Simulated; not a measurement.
A series of calculations on CH7ClSi

## 1. Relaxation

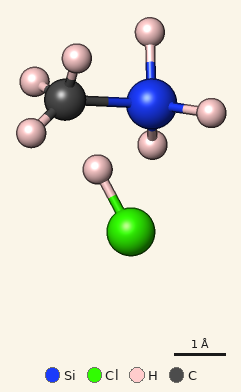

CH7ClSi (started from a transition state, displaced along its imaginary mode), before the relaxation. Style: ball-and-stick. Shown at a tilt.

These are results of RKS PBE0-D4/def2-TZVP, not measurements.

The input:
```yaml
crystal:
  periodic: [false, false, false]
  atoms:
    - {symbol: Si, position_ang: [-0.944516, 0.245723, -0.240673]}
    - {symbol: Cl, position_ang: [0.500376, -1.606730, -1.647063]}
    - {symbol: H, position_ang: [-0.929669, 0.849584, -1.603073]}
    - {symbol: H, position_ang: [-1.487210, 1.261039, 0.680402]}
    - {symbol: H, position_ang: [-1.783810, -0.977814, -0.096518]}
    - {symbol: H, position_ang: [0.672513, -0.769175, -0.538169]}
    - {symbol: C, position_ang: [0.775283, 0.176760, 0.652482]}
    - {symbol: H, position_ang: [1.745738, -0.341281, 0.554572]}
    - {symbol: H, position_ang: [0.425739, -0.075554, 1.653011]}
    - {symbol: H, position_ang: [1.025556, 1.237449, 0.584829]}
basis:
  gaussian: {orbitals: def2-TZVP}
hamiltonian: {xc: pbe0, dispersion: d4}
relax: {f_tol: 0.005, max_steps: 200}
```

Run as
```bash
dft run in.yaml --threads 4 --pin off --events-out ev --progress --plain --max-ram 9574MiB
```

### Predict the outcome.

The largest move after the best rigid fit is that of Cl2, 1.53 Å. Largest moves by element: Cl 1.53 Å, H 1.49 Å, Si 0.45 Å, C 0.39 Å. Near-neighbour distances that change, for instance: H6–C7 1.524 → 3.150 Å, Si1–Cl2 2.738 → 4.118 Å, Si1–H6 1.932 → 2.965 Å, Cl2–H6 1.400 → 1.286 Å. Among the angles between lasting bonds that change: Si1–C7–H8 139.0° → 111.0°, H4–Si1–C7 93.6° → 111.6°, Si1–C7–H9 98.4° → 110.9°. The energy falls by 1.206 eV in 50 accepted moves (56 points after the start). Largest force component: 0.83 eV/Å at the start, 0.0013 eV/Å at the end. The line search rejected the trial steps at points 8, 16, 36, 48, 49, 51 of the run, counted from 0. The forces were under the threshold at step 46 (counted from 0), but the run went on from there. Cost: 84 s on 4 threads of Arm Neoverse V1, with other jobs on the host.

History of the run:

| step | E − E(0), eV | largest force component, eV/Å | note |
| --- | --- | --- | --- |
| 0 | 0.0000 | 0.8313 |  |
| 1 | -0.3750 | 1.4724 |  |
| 2 | -0.6786 | 1.6527 |  |
| 3 | -0.9559 | 0.6956 |  |
| 4 | -1.0563 | 0.4811 |  |
| 5 | -1.0988 | 0.3791 |  |
| 6 | -1.1159 | 0.1814 |  |
| 7 | -1.1217 | 0.1196 |  |
| 8 | -1.1188 | 0.6310 | rejected |
| 9 | -1.1253 | 0.0721 |  |
| 10 | -1.1270 | 0.3361 |  |
| 12 | -1.1556 | 0.1408 |  |
| 15 | -1.1985 | 0.1073 |  |
| 17 | -1.2020 | 0.0318 |  |
| 20 | -1.2034 | 0.0258 |  |
| 22 | -1.2038 | 0.0193 |  |
| 25 | -1.2044 | 0.0469 |  |
| 27 | -1.2047 | 0.0639 |  |
| 29 | -1.2049 | 0.0149 |  |
| 32 | -1.2051 | 0.0234 |  |
| 34 | -1.2051 | 0.0188 |  |
| 37 | -1.2052 | 0.0150 |  |
| 39 | -1.2053 | 0.0426 |  |
| 41 | -1.2054 | 0.0171 |  |
| 44 | -1.2055 | 0.0247 |  |
| 46 | -1.2055 | 0.0017 |  |
| 49 | -1.2055 | 0.0434 | rejected |
| 51 | -1.2056 | 0.0313 | rejected |
| 54 | -1.2056 | 0.0131 |  |
| 56 | -1.2056 | 0.0013 |  |

The structure at the end:

```xyz
10

Si   -0.9050    0.6807   -0.1280
Cl    0.9110   -2.9169   -0.9774
H    -0.9532    1.7507   -1.1582
H    -1.9643    0.9340    0.8831
H    -1.2520   -0.6038   -0.8126
H    -0.0170   -2.0275   -0.9437
C     0.7826    0.5630    0.6608
H     1.5507    0.3580   -0.0878
H     0.8122   -0.2387    1.4018
H     1.0351    1.5003    1.1618
```

The end point in the same view:

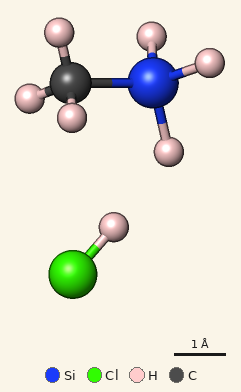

## 2. Relaxation

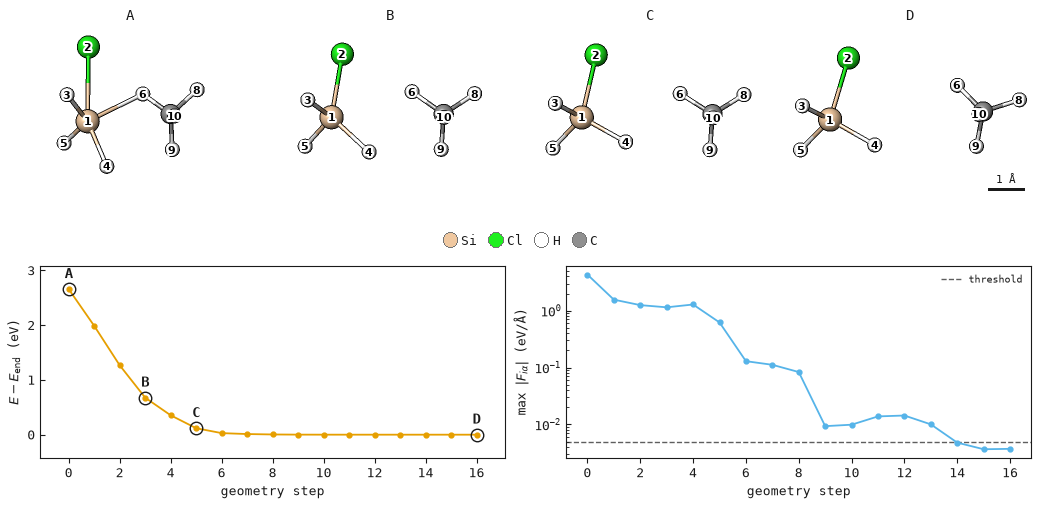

Frames of a relaxation of CH₇ClSi (started from a transition state, displaced along its imaginary mode), marked on the history of the run. A ball-and-stick model, seen at a tilt.

Computed with RKS PBE0-D4/def2-TZVP.

Input
```yaml
crystal:
  periodic: [false, false, false]
  atoms:
    - {symbol: Si, position_ang: [-1.012184, 0.049884, -0.507259]}
    - {symbol: Cl, position_ang: [0.203295, -1.557704, -1.786122]}
    - {symbol: H, position_ang: [-1.017238, 0.897692, -1.705616]}
    - {symbol: H, position_ang: [-1.309034, 1.091831, 0.585486]}
    - {symbol: H, position_ang: [-1.918281, -1.032951, -0.104394]}
    - {symbol: H, position_ang: [0.667142, -0.372618, -0.087932]}
    - {symbol: C, position_ang: [0.968977, 0.138379, 0.714611]}
    - {symbol: H, position_ang: [1.956750, -0.332961, 0.727235]}
    - {symbol: H, position_ang: [0.415202, -0.096343, 1.633918]}
    - {symbol: H, position_ang: [1.045372, 1.214790, 0.529874]}
basis:
  gaussian: {orbitals: def2-TZVP}
hamiltonian: {xc: pbe0, dispersion: d4}
relax: {f_tol: 0.005, max_steps: 200}
```

Run as
```bash
dft run in.yaml --threads 4 --pin off --events-out ev --progress --plain --max-ram 9574MiB
```

Describe the path.

The atom that moves furthest after the best rigid fit is H3 (1.29 Å). Largest moves by element: H 1.29 Å, Si 1.05 Å, C 0.91 Å, Cl 0.67 Å. Some distances before and after: Si1–H6 1.782 → 3.735 Å, Si1–C7 2.329 → 4.275 Å, Si1–Cl2 2.387 → 2.055 Å, H6–C7 0.998 → 1.090 Å. Bonds break, among them: Si1–H6 (1.78 → 3.73 Å). Among the angles between lasting bonds that change: Cl2–Si1–H4 159.2° → 108.5°, Cl2–Si1–H3 87.3° → 108.4°, Cl2–Si1–H5 88.0° → 108.4°. After 16 geometry steps the energy has fallen by 2.658 eV. The largest force component goes from 4.3 to 0.0037 eV/Å. The run took 28 s on 4 threads of Arm Neoverse V1 (shared host). From step 0 to 3: H atoms move most (0.56 Å), energy −1.982 eV. From step 3 to 5: H atoms move most (0.36 Å), energy −0.558 eV. From step 5 to 16: H6 moves most (0.56 Å), energy −0.118 eV.

```tsv
step	E − E(0), eV	largest force component, eV/Å
0	0.0000	4.3077
1	-0.6706	1.5631
2	-1.3909	1.2522
3	-1.9824	1.1458
4	-2.3041	1.2844
5	-2.5402	0.6215
6	-2.6298	0.1296
7	-2.6466	0.1119
8	-2.6543	0.0835
9	-2.6574	0.0093
10	-2.6580	0.0099
11	-2.6582	0.0139
12	-2.6583	0.0144
13	-2.6583	0.0100
14	-2.6583	0.0048
15	-2.6583	0.0037
16	-2.6583	0.0037
```

## 3. Reaction

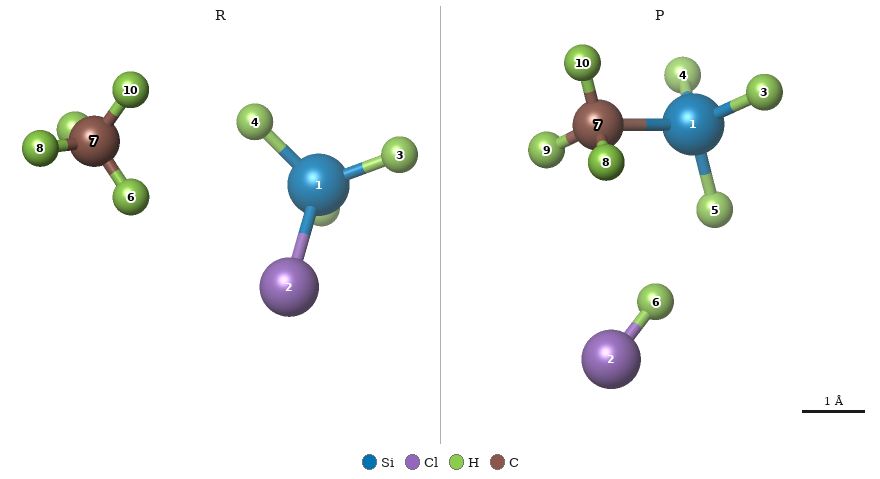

Reactant (R) and product (P) of one elementary step of CH7ClSi. A ball-and-stick model, seen at a tilt.

Stationary points at PBE0-D4/def2-TZVP, single-point energies with CCSD(T)/CBS, wB97X-V, B3LYP-D4, r2SCAN0-D4, B97M-V, PBE-QIDH (def2-TZVPP where no basis is named). The energies are electronic, without zero-point or thermal terms, and both ends are the relaxed geometries reached downhill from the saddle, with any fragments still in contact. CCSD(T)/CBS stands for a frozen-core estimate: MP2 correlation extrapolated from def2-TZVPP and def2-QZVPP, CCSD(T) minus MP2 from the smaller set.

> What is the transition state like, and how high is the barrier?

Counted by bonded pieces, R holds CH₄ + SiH₃Cl and P holds CH₆Si + HCl. From R over the saddle to P, bonds form: Si1–C7 (4.28 → 2.13 → 1.87 Å), Cl2–H6 (3.15 → 1.76 → 1.29 Å). Bonds break: Si1–Cl2 (2.05 → 2.56 → 4.12 Å), H6–C7 (1.09 → 1.25 → 3.15 Å). The saddle has one imaginary mode, 580i cm⁻¹. The end R keeps a soft imaginary mode of 24i cm⁻¹, so it isn't quite a minimum. With CCSD(T)/CBS the barrier is 65.7 kcal/mol from R and 42.6 kcal/mol from P, and P lies 23.0 kcal/mol above R.

```csv
level,barrier from R (kcal/mol),barrier from P (kcal/mol),P less R (kcal/mol)
CCSD(T)/CBS,65.7,42.6,23.0
wB97X-V,65.9,43.0,22.9
B3LYP-D4,64.8,42.1,22.8
r2SCAN0-D4,62.8,39.7,23.2
B97M-V,65.5,42.6,22.8
PBE-QIDH,64.3,41.3,23.0
```

Against CCSD(T)/CBS, B97M-V comes closest on the barrier from R (−0.2 kcal/mol) and r2SCAN0-D4 misses most (−2.8 kcal/mol).

The saddle point in the same view, with dashed sticks for the bonds that form or break:

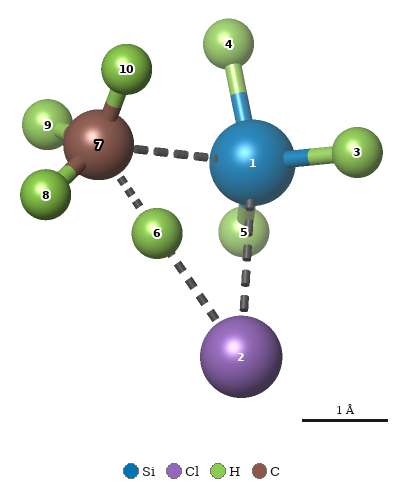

Limits of the set-up: the start holds two separate molecules, 3.0 Å apart at their closest, whose relative position is a soft coordinate.
